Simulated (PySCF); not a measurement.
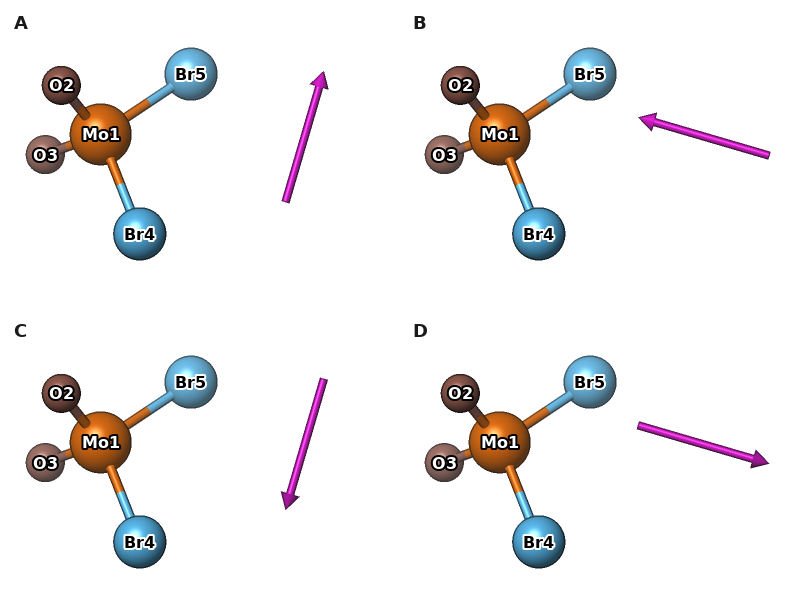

The same molecule four times, each with an arrow. Charge 0, singlet. Computed geometry: PBE0-D3(BJ)/def2-SVP optimisation. No frequency run is at hand to confirm it as a minimum. Properties computed with KT2/pcSseg-1 (def2-TZVP on Mo), gas phase, core potentials on Mo (PySCF 2.14.0).

### Which arrow points along the dipole moment, from the negative to the positive end?

D. The dipole moment is 1.34 D; it points from the side of O2, O3 to the side of Br4, Br5 (the outermost atoms at the two ends).

Cost: the KT2/pcSseg-1 Mo:def2-TZVP NMR shielding run behind this (5 atoms in its input) took 26 s of wall time on one thread (processor not recorded).
